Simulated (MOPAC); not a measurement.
Run report: PF3, frequency calculation

- system: PF3
- method: PM6-D3, closed shell, dispersion D3 (MOPAC 23.2.5)

The geometry was optimised with PM6-D3.

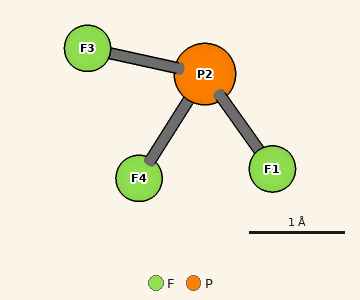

The structure (ball-and-stick view, seen at an oblique angle; atoms are numbered from 1 in the order of the input). Bond lengths as drawn: F–P 1.57 Å.

**The input (run.mop)**
```
PM6-D3 FORCE CHARGE=0 THERMO THREADS=1 AUX(PRECISION=6)
job F3P

F 0.828678 1 -0.654758 1 0.852351 1
P -0.307529 1 0.326744 1 0.409550 1
F -1.041089 1 -0.690594 1 -0.527015 1
F 0.516277 1 1.022221 1 -0.725414 1
```

Command:
```bash
mopac run.mop
```

**Output**
```
MOPAC v23.2.5
PM6-D3 CALCULATION RESULTS

 *  PM6-D3     - CORRECT DISPERSION USING D3 METHOD
 *
 *
 *
 *                 CHARGE ON SYSTEM = 0
 *
 *
 *
 *  FORCE      - FORCE CALCULATION SPECIFIED
 *  THREADS=1  - MULTI-THREADING NOT USED
 *  AUX        - OUTPUT AUXILIARY INFORMATION
 *  THERMO     - THERMODYNAMIC QUANTITIES TO BE CALCULATED
PM6-D3 FORCE CHARGE=0 THERMO THREADS=1 AUX(PRECISION=6)
 job F3P

   ATOM   CHEMICAL          X               Y               Z
  NUMBER   SYMBOL      (ANGSTROMS)     (ANGSTROMS)     (ANGSTROMS)

     1       F          0.82867800  *  -0.65475800  *   0.85235100  *
     2       P         -0.30752900  *   0.32674400  *   0.40955000  *
     3       F         -1.04108900  *  -0.69059400  *  -0.52701500  *
     4       F          0.51627700  *   1.02222100  *  -0.72541400  *

          CARTESIAN COORDINATES

    NO.       ATOM           X           Y           Z

     1         F          0.8287     -0.6548      0.8524
     2         P         -0.3075      0.3267      0.4096
     3         F         -1.0411     -0.6906     -0.5270
     4         F          0.5163      1.0222     -0.7254

           Empirical Formula: F3 P  =     4 atoms

      MOLECULAR POINT GROUP   :   C3v

      RHF CALCULATION, NO. OF DOUBLY OCCUPIED LEVELS = 13

          HEAT OF FORMATION =    -228.378810 KCALS/MOLE

          CARTESIAN COORDINATE DERIVATIVES

   NUMBER  ATOM         X            Y            Z

     1       F      0.007318    -0.008053    -0.003884
     2       P     -0.010619     0.040714     0.029424
     3       F      0.004601    -0.041241    -0.010254
     4       F     -0.001300     0.008579    -0.015285

 DIPOLE           X         Y         Z       TOTAL
 POINT-CHG.     1.953    -2.163     2.424     3.791
 HYBRID        -1.042     1.155    -1.293     2.023
 SUM            0.910    -1.008     1.130     1.767

          GRADIENT NORM =   0.07004

          MOLECULAR WEIGHT =   87.97

          ROTATIONAL CONSTANTS IN CM(-1)

          A =    0.26202083   B =    0.26195484   C =    0.16434210

           PRINCIPAL MOMENTS OF INERTIA IN UNITS OF 10**(-40)*GRAM-CM**2

          A =      106.8341   B =      106.8610   C =      170.3322

          ORIENTATION OF MOLECULE IN FORCE CALCULATION

    NO.       ATOM         X         Y         Z

     1          F      -1.2961   -0.2983    0.3342
     2          P       0.2692   -0.2983    0.3342
     3          F       0.4287    1.2589    0.3342
     4          F       0.4284   -0.4744   -1.2131

    FIRST DERIVATIVES WILL BE USED IN THE CALCULATION OF SECOND DERIVATIVES

          ESTIMATED TIME TO COMPLETE CALCULATION =        0.19 SECONDS

    FOR POINT-GROUP C3v  THERE ARE   6 UNIQUE SYMMETRY FUNCTIONS.

 STEP:   1 TIME =     0.00 SECS, INTEGRAL =      0.00 TIME LEFT: 172799.99
 STEP:   2 TIME =     0.01 SECS, INTEGRAL =      0.01 TIME LEFT: 172799.98
 STEP:   3 TIME =     0.01 SECS, INTEGRAL =      0.02 TIME LEFT: 172799.98
 STEP:   4 TIME =     0.01 SECS, INTEGRAL =      0.02 TIME LEFT: 172799.97
 STEP:   5 TIME =     0.01 SECS, INTEGRAL =      0.03 TIME LEFT: 172799.96
 STEP:   6 TIME =     0.01 SECS, INTEGRAL =      0.04 TIME LEFT: 172799.95
 STEP:   7                       INTEGRAL =      0.04 TIME LEFT: 172799.95
 STEP:   8                       INTEGRAL =      0.04 TIME LEFT: 172799.95
 STEP:   9                       INTEGRAL =      0.04 TIME LEFT: 172799.95
 STEP:  10                       INTEGRAL =      0.04 TIME LEFT: 172799.95
 STEP:  11                       INTEGRAL =      0.04 TIME LEFT: 172799.95
 STEP:  12                       INTEGRAL =      0.04 TIME LEFT: 172799.95

(To convert to Hartree/Bohr^2, multiply by (10^(-21) x N x a0^2)/(4.184 x 627.51) =  0.0642)

           FORCE MATRIX IN MILLIDYNES/ANGSTROM

                  F  1       P  2       F  3       F  4
 ------------------------------------------------------
     F    1   5.126707
     P    2   5.046118   9.736172
     F    3   0.345689   5.047454   5.126707
     F    4   0.345659   5.045630   0.345689   5.126707

          HEAT OF FORMATION =    -228.378810 KCALS/MOLE

          ZERO POINT ENERGY       4.835 KCAL/MOL

           NORMAL COORDINATE ANALYSIS (Total motion = 1 Angstrom)

   Root No.       1         2         3         4         5         6

                 1 E       1 E       1 A1      2 E       2 E       2 A1

                 238.9     238.9     320.1     860.0     860.0     863.7

           1   -0.0013   -0.1285    0.1352    0.1744    0.3401    0.2479
           2    0.2587   -0.1226    0.1476    0.0042   -0.0063   -0.0085
           3    0.2335    0.1318   -0.1653    0.0067    0.0001    0.0095
           4   -0.0012   -0.1154    0.1140   -0.1203   -0.2346   -0.1315
           5   -0.1007   -0.0452   -0.1263   -0.2348    0.0206    0.1457
           6   -0.0889    0.0527    0.1415   -0.1126    0.2075   -0.1632
           7   -0.2419    0.1609   -0.1606    0.0333    0.0075   -0.0168
           8   -0.0876   -0.0799   -0.1194    0.3548    0.0040   -0.2475
           9   -0.0028   -0.2686   -0.1653   -0.0032   -0.0064    0.0095
          10    0.2453    0.1558   -0.1605   -0.0115    0.0349   -0.0168
          11   -0.0069    0.2761    0.1778    0.0238   -0.0314    0.0186
          12   -0.0857    0.0508    0.1000    0.1802   -0.3321    0.2470

           MASS-WEIGHTED COORDINATE ANALYSIS (NORMAL COORDINATES)

   Root No.       1         2         3         4         5         6

                 1 E       1 E       1 A1      2 E       2 E       2 A1

                 238.9     238.9     320.1     860.0     860.0     863.7

           1    0.0033   -0.2404    0.2546    0.3057    0.5455    0.4596
           2    0.4902   -0.2175    0.2779    0.0074   -0.0101   -0.0158
           3    0.4315    0.2570   -0.3113    0.0117    0.0001    0.0176
           4    0.0037   -0.2756    0.2742   -0.2694   -0.4804   -0.3112
           5   -0.2383   -0.1136   -0.3037   -0.5260    0.0420    0.3447
           6   -0.2158    0.1207    0.3401   -0.2526    0.4248   -0.3861
           7   -0.4607    0.2899   -0.3024    0.0583    0.0120   -0.0311
           8   -0.1605   -0.1532   -0.2249    0.6226    0.0068   -0.4588
           9    0.0068   -0.5022   -0.3114   -0.0057   -0.0102    0.0176
          10    0.4526    0.3024   -0.3023   -0.0202    0.0559   -0.0311
          11   -0.0254    0.5158    0.3348    0.0417   -0.0503    0.0344
          12   -0.1628    0.0911    0.1884    0.3165   -0.5323    0.4578

          DESCRIPTION OF VIBRATIONS

 VIBRATION          2    1E          ATOM PAIR     ENERGY CONTRIBUTION    RADIAL
 FREQUENCY           238.93         P 2 -- F 4         +41.3% ( 87.0%)      0.0%
 TRANSITION DIPOLE   0.8771         P 2 -- F 3         +40.6% ( 86.2%)      0.0%
 TRAVEL (Ang.)       0.2189         F 1 -- P 2         +18.1% ( 57.5%)      4.0%
 REDUCED MASS        5.8874
 EFFECTIVE MASS     20.9057
 FORCE CONSTANT      0.1980

 VIBRATION          3    1A1         ATOM PAIR     ENERGY CONTRIBUTION    RADIAL
 FREQUENCY           320.13         F 1 -- P 2         +33.3% ( 89.7%)      0.1%
 TRANSITION DIPOLE   2.1144         P 2 -- F 3         +33.3% ( 89.7%)      0.1%
 TRAVEL (Ang.)       0.1916         P 2 -- F 4         +33.3% ( 89.7%)      0.0%
 REDUCED MASS        5.7371
 EFFECTIVE MASS     23.1859
 FORCE CONSTANT      0.3464

 VIBRATION          5    2E          ATOM PAIR     ENERGY CONTRIBUTION    RADIAL
 FREQUENCY           860.04         F 1 -- P 2         +44.0% ( 77.5%)     85.2%
 TRANSITION DIPOLE   4.4594         P 2 -- F 4         +43.1% ( 76.7%)     84.3%
 TRAVEL (Ang.)       0.0957         P 2 -- F 3         +12.8% ( 41.8%)      0.1%
 REDUCED MASS        8.5542
 EFFECTIVE MASS     23.5967
 FORCE CONSTANT      3.7279

 VIBRATION          6    2A1         ATOM PAIR     ENERGY CONTRIBUTION    RADIAL
 FREQUENCY           863.74         F 1 -- P 2         +33.3% ( 64.9%)     67.0%
 TRANSITION DIPOLE   2.3435         P 2 -- F 3         +33.3% ( 64.9%)     67.0%
 TRAVEL (Ang.)       0.1081         P 2 -- F 4         +33.3% ( 64.9%)     67.0%
 REDUCED MASS        6.6771
 EFFECTIVE MASS     23.0503
 FORCE CONSTANT      2.9350

      SYMMETRY NUMBER FOR POINT-GROUP C3v =  3

          SYSTEM IS A GROUND STATE

 job F3P

          MOLECULE IS NOT LINEAR

          THERE ARE  6 GENUINE VIBRATIONS IN THIS SYSTEM
          THIS THERMODYNAMICS CALCULATION IS LIMITED TO
          MOLECULES WHICH HAVE NO INTERNAL ROTATIONS

                    CALCULATED THERMODYNAMIC PROPERTIES
                                          *
   TEMP. (K)   PARTITION FUNCTION   H.O.F.    ENTHALPY  HEAT CAPACITY ENTROPY
                                   KCAL/MOL   CAL/MOLE    CAL/K/MOL  CAL/K/MOL

 298.00  VIB.     0.2844D+01                   995.0666     6.8594     5.4161
         ROT.     0.1658D+05                   888.2803     2.9808    22.2886
         INT.     0.4716D+05                  1883.3469     9.8402    27.7047
         TRA.     0.7977D+27                  1480.4672     4.9680    39.3337
         TOT.                     -228.379    3363.8140    14.8082    67.0384

 200.00  VIB.     0.1660D+01                   415.1756     4.8939     3.0825
         ROT.     0.9117D+04                   596.1613     2.9808    21.0999
         INT.     0.1513D+05                  1011.3369     7.8747    24.1824
         TRA.     0.4386D+27                   993.6021     4.9680    37.3525
         TOT.                     -229.738    2004.9390    12.8427    61.5350

 210.00  VIB.     0.1749D+01                   465.2318     5.1164     3.3267
         ROT.     0.9809D+04                   625.9693     2.9808    21.2454
         INT.     0.1716D+05                  1091.2011     8.0973    24.5721
         TRA.     0.4719D+27                  1043.2822     4.9680    37.5949
         TOT.                     -229.608    2134.4834    13.0653    62.1670

 220.00  VIB.     0.1845D+01                   517.4878     5.3339     3.5697
         ROT.     0.1052D+05                   655.7774     2.9808    21.3840
         INT.     0.1941D+05                  1173.2652     8.3147    24.9538
         TRA.     0.5060D+27                  1092.9623     4.9680    37.8260
         TOT.                     -229.476    2266.2275    13.2827    62.7798

 230.00  VIB.     0.1948D+01                   571.8943     5.5466     3.8116
         ROT.     0.1124D+05                   685.5855     2.9808    21.5165
         INT.     0.2190D+05                  1257.4798     8.5274    25.3281
         TRA.     0.5409D+27                  1142.6424     4.9680    38.0469
         TOT.                     -229.343    2400.1222    13.4954    63.3750

 240.00  VIB.     0.2057D+01                   628.4034     5.7544     4.0520
         ROT.     0.1198D+05                   715.3935     2.9808    21.6434
         INT.     0.2466D+05                  1343.7970     8.7352    25.6954
         TRA.     0.5765D+27                  1192.3226     4.9680    38.2583
         TOT.                     -229.207    2536.1195    13.7033    63.9537

 250.00  VIB.     0.2174D+01                   686.9669     5.9574     4.2911
         ROT.     0.1274D+05                   745.2016     2.9808    21.7651
         INT.     0.2770D+05                  1432.1685     8.9382    26.0561
         TRA.     0.6129D+27                  1242.0027     4.9680    38.4611
         TOT.                     -229.068    2674.1712    13.9063    64.5173

 260.00  VIB.     0.2298D+01                   747.5355     6.1554     4.5286
         ROT.     0.1351D+05                   775.0097     2.9808    21.8820
         INT.     0.3105D+05                  1522.5451     9.1362    26.4106
         TRA.     0.6501D+27                  1291.6828     4.9680    38.6560
         TOT.                     -228.928    2814.2279    14.1042    65.0666

 270.00  VIB.     0.2430D+01                   810.0583     6.3483     4.7645
         ROT.     0.1430D+05                   804.8177     2.9808    21.9945
         INT.     0.3475D+05                  1614.8760     9.3291    26.7590
         TRA.     0.6879D+27                  1341.3629     4.9680    38.8435
         TOT.                     -228.786    2956.2389    14.2971    65.6025

 280.00  VIB.     0.2570D+01                   874.4828     6.5358     4.9988
         ROT.     0.1510D+05                   834.6258     2.9808    22.1029
         INT.     0.3881D+05                  1709.1086     9.5166    27.1017
         TRA.     0.7265D+27                  1391.0430     4.9680    39.0241
         TOT.                     -228.642    3100.1516    14.4846    66.1258

 290.00  VIB.     0.2719D+01                   940.7552     6.7178     5.2314
         ROT.     0.1592D+05                   864.4339     2.9808    22.2075
         INT.     0.4327D+05                  1805.1891     9.6986    27.4388
         TRA.     0.7658D+27                  1440.7231     4.9680    39.1985
         TOT.                     -228.497    3245.9122    14.6666    66.6373

 300.00  VIB.     0.2876D+01                  1008.8203     6.8943     5.4621
         ROT.     0.1675D+05                   894.2419     2.9808    22.3085
         INT.     0.4817D+05                  1903.0622     9.8751    27.7706
         TRA.     0.8057D+27                  1490.4032     4.9680    39.3669
         TOT.                     -228.349    3393.4654    14.8431    67.1375

 310.00  VIB.     0.3043D+01                  1078.6219     7.0651     5.6910
         ROT.     0.1759D+05                   924.0500     2.9808    22.4063
         INT.     0.5354D+05                  2002.6719    10.0459    28.0972
         TRA.     0.8463D+27                  1540.0833     4.9680    39.5298
         TOT.                     -228.200    3542.7552    15.0139    67.6270

 320.00  VIB.     0.3220D+01                  1150.1035     7.2303     5.9179
         ROT.     0.1845D+05                   953.8580     2.9808    22.5009
         INT.     0.5941D+05                  2103.9616    10.2111    28.4188
         TRA.     0.8876D+27                  1589.7634     4.9680    39.6875
         TOT.                     -228.049    3693.7250    15.1791    68.1063

 330.00  VIB.     0.3407D+01                  1223.2082     7.3897     6.1428
         ROT.     0.1932D+05                   983.6661     2.9808    22.5926
         INT.     0.6584D+05                  2206.8743    10.3705    28.7355
         TRA.     0.9295D+27                  1639.4435     4.9680    39.8404
         TOT.                     -227.896    3846.3178    15.3385    68.5759

 340.00  VIB.     0.3605D+01                  1297.8793     7.5436     6.3657
         ROT.     0.2021D+05                  1013.4742     2.9808    22.6816
         INT.     0.7286D+05                  2311.3535    10.5244    29.0474
         TRA.     0.9721D+27                  1689.1236     4.9680    39.9887
         TOT.                     -227.742    4000.4771    15.4924    69.0361

 350.00  VIB.     0.3815D+01                  1374.0606     7.6918     6.5865
         ROT.     0.2111D+05                  1043.2822     2.9808    22.7680
         INT.     0.8052D+05                  2417.3429    10.6726    29.3546
         TRA.     0.1015D+28                  1738.8037     4.9680    40.1327
         TOT.                     -227.586    4156.1466    15.6406    69.4873

 360.00  VIB.     0.4036D+01                  1451.6967     7.8345     6.8052
         ROT.     0.2202D+05                  1073.0903     2.9808    22.8520
         INT.     0.8887D+05                  2524.7870    10.8153    29.6573
         TRA.     0.1059D+28                  1788.4838     4.9680    40.2727
         TOT.                     -227.429    4313.2708    15.7833    69.9299

 370.00  VIB.     0.4270D+01                  1530.7330     7.9718     7.0218
         ROT.     0.2294D+05                  1102.8984     2.9808    22.9337
         INT.     0.9796D+05                  2633.6313    10.9527    29.9555
         TRA.     0.1104D+28                  1838.1639     4.9680    40.4088
         TOT.                     -227.271    4471.7953    15.9207    70.3643

 380.00  VIB.     0.4517D+01                  1611.1161     8.1039     7.2361
         ROT.     0.2388D+05                  1132.7064     2.9808    23.0132
         INT.     0.1079D+06                  2743.8225    11.0847    30.2493
         TRA.     0.1149D+28                  1887.8440     4.9680    40.5413
         TOT.                     -227.111    4631.6665    16.0527    70.7906

 390.00  VIB.     0.4777D+01                  1692.7940     8.2308     7.4483
         ROT.     0.2483D+05                  1162.5145     2.9808    23.0906
         INT.     0.1186D+06                  2855.3085    11.2116    30.5389
         TRA.     0.1194D+28                  1937.5242     4.9680    40.6703
         TOT.                     -226.950    4792.8326    16.1796    71.2092

 400.00  VIB.     0.5052D+01                  1775.7161     8.3528     7.6582
         ROT.     0.2579D+05                  1192.3226     2.9808    23.1661
         INT.     0.1303D+06                  2968.0386    11.3336    30.8243
         TRA.     0.1240D+28                  1987.2043     4.9680    40.7961
         TOT.                     -226.787    4955.2429    16.3016    71.6204

   *: NOTE: HEATS OF FORMATION ARE RELATIVE TO THE
            ELEMENTS IN THEIR STANDARD STATE AT 298K
              (=  Standard Enthalpy of Formation).

            Hvib:  Zero-point energy is not included.
                   frequencies of less than zero cm-1 are not included.
            Hrot = (3/2)RT
            Htra = (3/2)RT + pV = (5/2)RT

            Heat capacity is Cp, not Cv

           FORCE CONSTANT IN CARTESIAN COORDINATES (Millidynes/A)

    ATOM   CHEMICAL       X               Y               Z
   NUMBER   SYMBOL  FORCE CONSTANT  FORCE CONSTANT  FORCE CONSTANT

      1       F        5.111888        0.276187        0.276467
      2       P        5.633964        5.622640        5.607077
      3       F        0.332001        5.056071        0.276470
      4       F        0.331817        0.344616        4.988108

 *                    *
 * JOB ENDED NORMALLY *
 *                    *

 TOTAL JOB TIME:             0.07 SECONDS

 == MOPAC DONE ==
```

**Results in brief**

| quantity | value |
| --- | --- |
| outcome | converged |
| heat of formation | −228.38 kcal/mol |
| basis functions | 21 |
| zero-point energy | 0.007704 hartree |
| wavenumbers, lowest and highest | 239 and 864 cm⁻¹ |
| hardware | 1 thread of Arm Neoverse N1, 16 GiB of memory available, shared host |
| peak memory | 0.086 GiB |

**Remarks**

MOPAC's energies along a path are heats of formation.
